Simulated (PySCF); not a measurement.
## Electronic structure of CH10NSi3 (SMILES [NH][SiH2][SiH2]C[SiH3]) (doublet) in real space

```
atom    x (Å)    y (Å)    z (Å)
   N   2.1776   0.5810  -1.1808
  Si   1.6823   1.2159   0.3721
  Si   0.4419  -0.5831   1.2839
   C  -0.7339  -1.2882  -0.0127
  Si  -1.8659  -0.0303  -0.8326
   H   1.4894   0.7677  -1.9211
   H   2.8845   1.4717   1.2181
   H   0.8327   2.4540   0.3431
   H  -0.3322  -0.0790   2.4637
   H   1.3945  -1.6336   1.7591
   H  -1.3459  -2.0783   0.4555
   H  -0.1255  -1.7724  -0.7961
   H  -2.6597   0.7180   0.1891
   H  -2.8077  -0.6874  -1.7894
   H  -1.0409   0.9601  -1.5957
```

Geometry: PBE0-D3(BJ)/def2-SVP.

All numbers below come from PySCF 2.14.0, density-fitted response routines, UKS B3LYP, IGLO-III on C N Si, pcH-1 on H, non-relativistic, mean-field spin-orbit, GIAO.

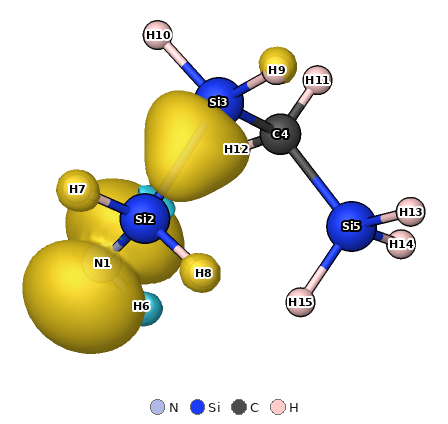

Figure 1. Isosurfaces of the spin density at +0.015 (yellow) and −0.015 e/Å³ (cyan), seen at a tilt.

**Describe the spin distribution.**

The unpaired spin (1 electron) lies mostly on N1 (about 0.8), Si3 (about 0.1) and Si2 (about 0.1), in electrons by Hirshfeld's partition.

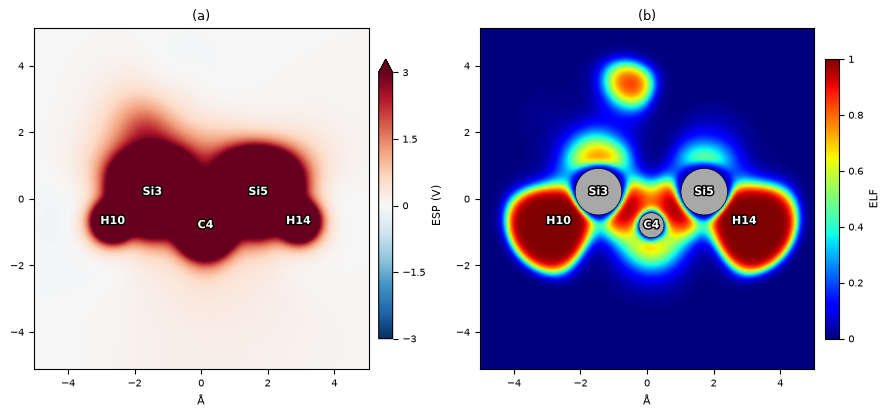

Figure 2. (a) molecular electrostatic potential; (b) electron localisation function on the plane of atoms C4, Si5 and H14. Grey discs cover the atomic cores in the ELF map.

**Read the bonding off the picture.**

- Atoms in the plane: Si, C and H.
- C–Si (1.88 Å): the ELF peaks at about 0.95 between the atoms; a covalent bond.
- Si–H (1.50 Å): the ELF climbs to about 1 towards the hydrogen, as it does in any bond to H.
- The potential has no marked negative region in this plane.

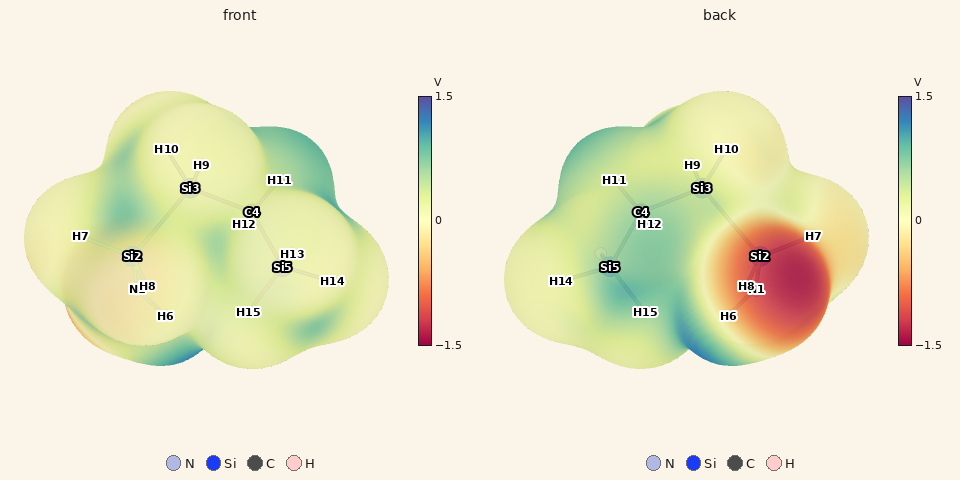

Figure 3. The electrostatic potential painted on the density surface at 0.001 e/bohr³, seen from the front and from behind; the colour scale runs from red (negative) to blue (positive).

**Describe the electrostatic potential map.**

The most negative region (about −1.4 V) lies over N1, the most positive (about +1.2 V) over H6. N1 is a likely acceptor of a hydrogen bond.

Timing: the PySCF run behind this (15 atoms in its input) took 94 s on one thread (processor not recorded).
